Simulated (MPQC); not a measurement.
**B2H4 (SMILES BB): levels of theory compared**

Aim: a comparison of 6 runs (HF/STO-3G, HF/3-21G, HF/def2-SVP, PBE0/6-31G*, PBE/6-311G**, MP2/6-31G**) of B2H4. 

Program for the calculation: MPQC 2.3.1.

1 further run of the same task is left out (set aside as unsound or not needed).

## (1) The structure to begin with

B2H4 has 6 atoms, charge 0, and is taken as a singlet. SMILES: `BB`. The coordinates come from a GFN2-xTB relaxation.

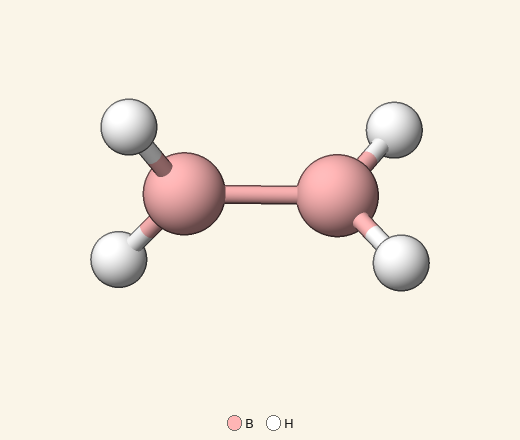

Viewed from a chosen angle; boron pink, hydrogen white.

## (2) Energy and forces at HF/STO-3G (run 1)

The input, run.in:

```
% B2H4
molecule<Molecule>: (
    symmetry = c1
    unit = angstrom
    { atoms geometry } = {
        B  [ -0.230550 -0.769320 -0.080560 ]
        B  [ 0.228560 0.770280 0.079730 ]
        H  [ -1.193200 -1.205240 0.431180 ]
        H  [ 0.373010 -1.551020 -0.715490 ]
        H  [ -0.120410 1.619340 -0.652720 ]
        H  [ 0.942590 1.135960 0.937870 ]
    }
)
basis<GaussianBasisSet>: (
    name = "STO-3G"
    molecule = $:molecule
    basisdir = "."
    puream = yes
)
mpqc: (
    checkpoint = no
    savestate = no
    restart = no
    do_energy = yes
    do_gradient = yes
    optimize = no
    mole<CLHF>: (
        molecule = $:molecule
        basis = $:basis
        total_charge = 0
        memory = 1000000000
        print_evals = yes
        print_npa = yes
        maxiter = 120
        value_accuracy = 1e-08
        guess_wavefunction<ExtendedHuckelWfn>: (
            molecule = $:molecule
            total_charge = 0
            multiplicity = 1
            basis<GaussianBasisSet>: (
                name = "STO-3G"
                molecule = $:molecule
            )
        )
    )
)
```

The basis set STO-3G is read from a file made from the Basis Set Exchange's data (not shown).

On the command line:

```
$ mpqc run.in > run.out
```

The program printed:

```text
MPQC: Massively Parallel Quantum Chemistry
[...]
  CLSCF::init: total charge = 0
[...]
  nbasis = 14
[...]
  iter     1 energy =  -37.0707960851 delta = 3.55506e-01
[...]
  LUMO is     8   A =   0.245191
  total scf energy =  -51.0094951989
[...]
Value of the MolecularEnergy:  -51.0094951989
  Gradient of the MolecularEnergy:
      1    0.0081877491
      2    0.0282560968
      3    0.0025308904
      4   -0.0086019250
      5   -0.0282280477
      6   -0.0028679311
      7   -0.0056925123
      8   -0.0064118865
      9    0.0020216495
     10    0.0015867755
     11   -0.0079723909
     12   -0.0032351505
[...]
      symmetry = c1
[...]
```

It took 0.12 s on 1 thread of Arm Neoverse V1, shared host.

## (3) Energy and gradient at HF/3-21G (run 2)

The input, mol.in:

```
% B2H4
molecule<Molecule>: (
  symmetry = c1
  unit = angstrom
  { atoms geometry } = {
    B  [ -0.230550 -0.769320 -0.080560 ]
    B  [ 0.228560 0.770280 0.079730 ]
    H  [ -1.193200 -1.205240 0.431180 ]
    H  [ 0.373010 -1.551020 -0.715490 ]
    H  [ -0.120410 1.619340 -0.652720 ]
    H  [ 0.942590 1.135960 0.937870 ]
  }
)
basis<GaussianBasisSet>: (
  name = "3-21G"
  molecule = $:molecule
  basisdir = "."
  puream = yes
)
mpqc: (
  checkpoint = no
  savestate = no
  restart = no
  do_energy = yes
  do_gradient = yes
  optimize = no
  mole<CLHF>: (
    molecule = $:molecule
    basis = $:basis
    total_charge = 0
    memory = 1000000000
    print_evals = yes
    print_npa = yes
    maxiter = 120
    value_accuracy = 1e-08
    guess_wavefunction<CLHF>: (
      molecule = $:molecule
      total_charge = 0
      memory = 1000000000
      value_accuracy = 1e-3
      basis<GaussianBasisSet>: (
        name = "3-21G"
        molecule = $:molecule
      )
    )
  )
)
```

The basis set 3-21G is read from a file made from the Basis Set Exchange's data (not shown).

On the command line:

```
$ mpqc mol.in > mol.out
```

The program printed:

```text
MPQC: Massively Parallel Quantum Chemistry
[...]
      CLSCF::init: total charge = 0
[...]
      nbasis = 26
[...]
      iter     1 energy =  -51.0630820587 delta = 1.68084e-01
[...]
  LUMO is     8   A =   0.087234
  total scf energy =  -51.3379660519
[...]
Value of the MolecularEnergy:  -51.3379660519
  Gradient of the MolecularEnergy:
      1    0.0031666607
      2    0.0110546665
      3    0.0008318216
      4   -0.0034134068
      5   -0.0110931607
      6   -0.0010836157
      7    0.0091903627
      8    0.0020397960
      9   -0.0054009192
     10   -0.0068258524
     11    0.0056104977
     12    0.0063939294
[...]
      symmetry = c1
[...]
```

It took 0.28 s on 1 thread of Arm Neoverse V1, shared host.

## (4) Energy and forces at HF/def2-SVP (run 3)

The input, input.in:

```
molecule<Molecule>: (
  symmetry = c1
  unit = bohr
  { atoms geometry } = {
    B  [ -0.43567636 -1.45380410 -0.15223634 ]
    B  [ 0.43191580 1.45561824 0.15066786 ]
    H  [ -2.25482121 -2.27757351 0.81481211 ]
    H  [ 0.70488674 -2.93100301 -1.35208014 ]
    H  [ -0.22754192 3.06010910 -1.23346204 ]
    H  [ 1.78123695 2.14665329 1.77231744 ]
  }
)
basis<GaussianBasisSet>: (
  name = "def2-SVP"
  molecule = $:molecule
  basisdir = "."
  puream = yes
)
mpqc: (
  checkpoint = no
  savestate = no
  restart = no
  do_energy = yes
  do_gradient = yes
  optimize = no
  mole<CLHF>: (
    molecule = $:molecule
    basis = $:basis
    total_charge = 0
    memory = 1000000000
    print_evals = yes
    print_npa = yes
    maxiter = 120
    value_accuracy = 1e-08
    guess_wavefunction<CLHF>: (
      molecule = $:molecule
      total_charge = 0
      memory = 1000000000
      value_accuracy = 1e-3
      basis<GaussianBasisSet>: (
        name = "3-21G"
        molecule = $:molecule
      )
    )
  )
)
```

The basis set def2-SVP is read from a file made from the Basis Set Exchange's data (not shown).

On the command line:

```
$ mpqc input.in > input.out
```

The program printed:

```text
MPQC: Massively Parallel Quantum Chemistry
[...]
      CLSCF::init: total charge = 0
[...]
      nbasis = 26
[...]
      iter     1 energy =  -51.0630820545 delta = 1.68084e-01
[...]
  LUMO is     8   A =   0.080142
  total scf energy =  -51.5923448745
[...]
Value of the MolecularEnergy:  -51.5923448745
  Gradient of the MolecularEnergy:
      1    0.0044647607
      2    0.0153588046
      3    0.0012924740
      4   -0.0046980519
      5   -0.0154165770
      6   -0.0015400614
      7    0.0133570097
      8    0.0034820629
      9   -0.0077470107
     10   -0.0096846304
     11    0.0085964208
     12    0.0091857208
[...]
      symmetry = c1
[...]
```

It took 1.7 s on 1 thread of Arm Neoverse V1, shared host.

Runs 4 to 5 aren't shown in full; the table further down has their settings and results.

## (5) Energy and forces at MP2/6-31G(d,p) (spherical functions) (run 6)

The input, input.in:

```
% emacs should use -*- KeyVal -*- mode
molecule<Molecule>: (
  symmetry = c1
  unit = bohr
  { atoms geometry } = {
    B  [ -0.43567636    -1.45380410    -0.15223634 ]
    B  [ 0.43191580     1.45561824     0.15066786 ]
    H  [ -2.25482121    -2.27757351     0.81481211 ]
    H  [ 0.70488674    -2.93100301    -1.35208014 ]
    H  [ -0.22754192     3.06010910    -1.23346204 ]
    H  [ 1.78123695     2.14665329     1.77231744 ]
  }
)
basis<GaussianBasisSet>: (
  name = "6-31G**"
  molecule = $:molecule
  basisdir = "."
  puream = yes
)
mpqc: (
  checkpoint = no
  savestate = no
  restart = no
  do_energy = yes
  do_gradient = yes
  optimize = no
  mole<MBPT2>: (
    molecule = $:molecule
    basis = $:basis
    memory = 1000000000
    method = mp
    nfzc = 2
    reference<CLHF>: (
      molecule = $:molecule
      basis = $:basis
      total_charge = 0
      memory = 1000000000
      print_evals = yes
      maxiter = 120
      value_accuracy = 1e-08
      guess_wavefunction<CLHF>: (
        molecule = $:molecule
        total_charge = 0
        memory = 1000000000
        value_accuracy = 1e-3
        basis<GaussianBasisSet>: (
          name = "STO-3G"
          molecule = $:molecule
        )
      )
    )
  )
)
```

The basis set 6-31G** is read from a file made from the Basis Set Exchange's data (not shown).

On the command line:

```
$ mpqc input.in > input.out
```

The program printed:

```text
MPQC: Massively Parallel Quantum Chemistry
[...]
      CLSCF::init: total charge = 0
[...]
      nbasis = 14
[...]
      iter     1 energy =  -50.6927105676 delta = 3.64998e-01
[...]
  LUMO is     8   A =   0.097805
  total scf energy =  -51.6354812554
[...]
  MP2 correlation energy [au]:         -0.167579800381
  MP2 energy [au]:                    -51.803061055831
[...]
Value of the MolecularEnergy:  -51.8030610558
  Gradient of the MolecularEnergy:
      1    0.0029297947
      2    0.0102344211
      3    0.0007534115
      4   -0.0031698482
      5   -0.0102805987
      6   -0.0009993272
      7    0.0081493587
      8    0.0017976824
      9   -0.0047865189
     10   -0.0060551348
     11    0.0049594874
     12    0.0056797306
[...]
        symmetry = c1
[...]
```

It took 4.8 s on 1 thread of Arm Neoverse V1, shared host; peak memory 0.14 GiB.

## (6) All runs side by side

| run | level | starting guess | integration grid | energy (Eh) | HOMO energy (eV) | LUMO energy (eV) | HOMO–LUMO gap (eV) | wall time |
| --- | --- | --- | --- | --- | --- | --- | --- | --- |
| 1 | HF/STO-3G | huckel STO-3G | – | -51.009495 | -10.88 | 6.67 | 17.55 | 0.12 s |
| 2 | HF/3-21G | 3-21G | – | -51.337966 | -12.14 | 2.37 | 14.51 | 0.28 s |
| 3 | HF/def2-SVP | 3-21G | – | -51.592345 | -12.14 | 2.18 | 14.32 | 1.7 s |
| 4 | PBE0/6-31G* (spherical functions) | 3-21G | xfine | -51.942531 | -8.54 | -1.26 | 7.28 | 13 s |
| 5 | PBE/6-311G** | STO-2G | xfine | -51.935760 | -7.36 | -2.62 | 4.74 | 33 s |
| 6 | MP2/6-31G** (spherical functions) | STO-3G | – | -51.803061 | -11.99 | 2.66 | 14.65 | 4.8 s |

## (7) Outcome

| quantity | value |
| --- | --- |
| run 6: total energy | -51.80306 Eh |
| run 6: HOMO energy (Hartree–Fock orbitals) | -11.99 eV |
| run 6: LUMO energy (Hartree–Fock orbitals) | 2.66 eV |
| run 6: HOMO–LUMO gap (Hartree–Fock orbitals) | 14.65 eV |
| run 6: correlation energy (2 core orbitals frozen) | -167.6 mEh |
| run 6: largest force on an atom | 0.556 eV/Å |

In words: Over runs 1, 2, 3, 4, 5 the HOMO–LUMO gap runs from 4.74 eV (PBE/6-311G**) to 17.55 eV (HF/STO-3G). The two ends differ in method and basis. Totals of different functionals can't be ranked against each other. In run 1 the basis is minimal, so the values are rough. All runs together took 53 s, the longest 33 s.
